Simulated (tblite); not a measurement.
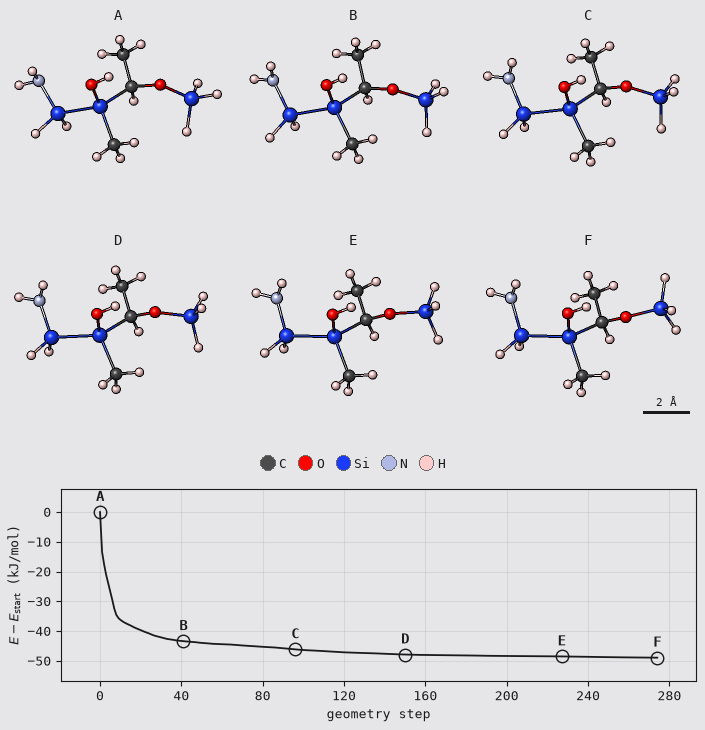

Frames of a relaxation of C3H15NO2Si3, marked on the history of the run. Style: ball-and-stick. Shown at a tilt.

Method: tblite 0.8.0, GFN2-xTB geometry optimisation, gas phase. 

### What happens along the run?

The energy falls by 48.9 kJ/mol in 274 geometry steps. An H atom moves most after the best rigid fit: 1.79 Å. By element the largest moves are H 1.79 Å, C 0.84 Å, Si 0.80 Å, N 0.55 Å, O 0.42 Å. Near-neighbour distances that change, for instance: C–Si 1.859 → 1.908 Å, Si–Si 2.342 → 2.299 Å, O–Si 1.655 → 1.614 Å, C–Si 1.970 → 1.932 Å. Bond angles that change, for instance: C–O–Si 119.9° → 131.0°, Si–N–H 109.8° → 119.8°, O–Si–H 109.0° → 99.1°. Among other motions, groups turn about C–O by about 45°, C–Si by about 20°. From step 0 to 41: an H atom moves most (0.48 Å), energy −43.4 kJ/mol. From step 41 to 96: an H atom moves most (0.50 Å), energy −2.76 kJ/mol. From step 96 to 150: an H atom moves most (0.46 Å), energy −1.73 kJ/mol. From step 150 to 227: an H atom moves most (0.49 Å), energy −0.65 kJ/mol. From step 227 to 274: an H atom moves most (0.58 Å), energy −0.41 kJ/mol.

| step | E − E(0), kJ/mol |
| --- | --- |
| 0 | 0.00 |
| 1 | -13.38 |
| 2 | -17.58 |
| 3 | -21.08 |
| 4 | -23.87 |
| 5 | -26.53 |
| 6 | -29.45 |
| 7 | -32.46 |
| 8 | -34.54 |
| 9 | -35.57 |
| 10 | -36.21 |
| 24 | -40.76 |
| 38 | -43.18 |
| 52 | -44.08 |
| 66 | -44.60 |
| 79 | -45.26 |
| 93 | -46.01 |
| 107 | -46.60 |
| 121 | -47.16 |
| 135 | -47.47 |
| 149 | -47.85 |
| 163 | -48.06 |
| 177 | -48.17 |
| 191 | -48.30 |
| 205 | -48.38 |
| 218 | -48.44 |
| 232 | -48.57 |
| 246 | -48.71 |
| 260 | -48.83 |
| 274 | -48.93 |

Time and hardware: the GFN2-xTB geometry optimisation behind this (24 atoms in its input) took 5.9 s of wall time on one thread of Arm Neoverse N1, with a peak memory of 0.19 GiB. The host was shared with other jobs, which can slow a run.
